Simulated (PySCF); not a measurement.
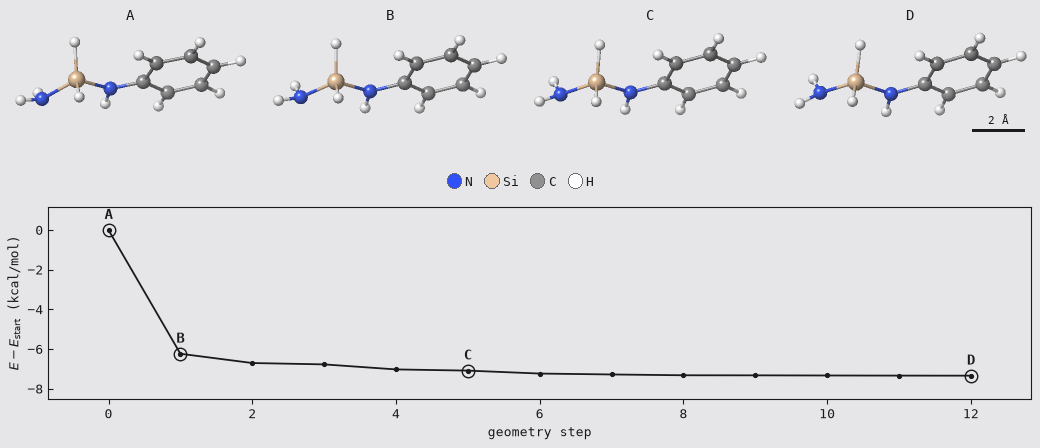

Frames of a relaxation of C6H10N2Si, marked on the history of the run. A ball-and-stick model, seen from a free direction.

The start comes from GFN2-xTB. Its atoms were then displaced at random by about 0.01 Å.

Level of theory: PBE0-D3(BJ)/def2-SVP geometry optimisation, gas phase in PySCF. 

Question: What happens along the run?

Answer: The largest move after the best rigid fit is that of an H atom, 0.57 Å. By element the largest moves are H 0.57 Å, N 0.29 Å, C 0.13 Å, Si 0.10 Å. Among the contacts that change: C–N 1.322 → 1.385 Å, H–N 0.970 → 1.012 Å, C–C 1.361 → 1.390 Å, H–Si 1.470 → 1.496 Å. Bond angles that change, for instance: Si–N–H 116.8° → 121.5°, H–Si–H 112.3° → 108.2°, N–Si–N 103.0° → 105.9°. Among other motions, torsion angles change about N–Si by about 25°. The energy falls by 7.34 kcal/mol in 12 geometry steps. Cost: 3.5 min on 1 thread of Arm Neoverse V1, with other jobs on the host. From step 0 to 1: an H atom moves most (0.29 Å), energy −6.23 kcal/mol. From step 1 to 5: H atoms move most (0.18 Å), energy −0.85 kcal/mol. From step 5 to 12: H atoms move most (0.15 Å), energy −0.26 kcal/mol.

```
step  E − E(0), kcal/mol
   0                0.00
   1               -6.23
   2               -6.70
   3               -6.77
   4               -7.02
   5               -7.08
   6               -7.23
   7               -7.28
   8               -7.32
   9               -7.32
  10               -7.33
  11               -7.33
  12               -7.34
```
